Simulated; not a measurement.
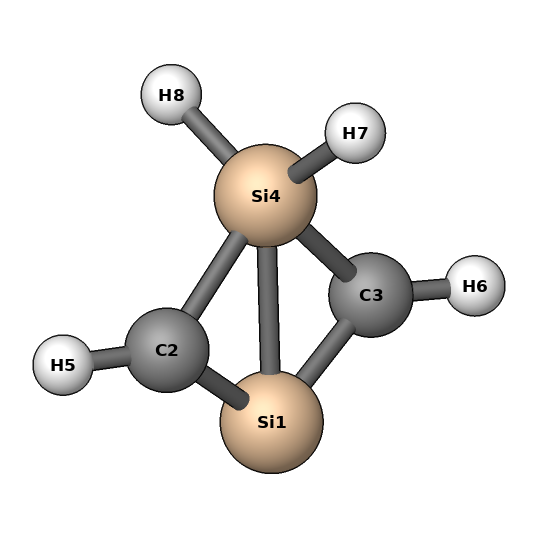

The questions are on Mulliken charges. Computed geometry: PBE0-D4/def2-TZVP optimisation. No frequency run is at hand to confirm it as a minimum. Level of theory: RKS PBE0-D4/def2-TZVP.

**Which atom carries the highest charge (most positive or least negative)?**

Si4 (0.31 e).

**And the lowest?**

C2, C3 (−0.43 e).

List the Mulliken charges.

```csv
atom,value (e)
Si1,0.27
C2,−0.43
C3,−0.43
Si4,0.31
H5,0.16
H6,0.16
H7,−0.01
H8,−0.01
```

Mulliken values depend strongly on the basis set and can even reverse the polarity of a bond.

The PBE0-D4/def2-TZVP run behind this (8 atoms in its input) took 47 s of wall time on 2 threads of Arm Neoverse N1. The host was shared with other jobs. The program was a development build.
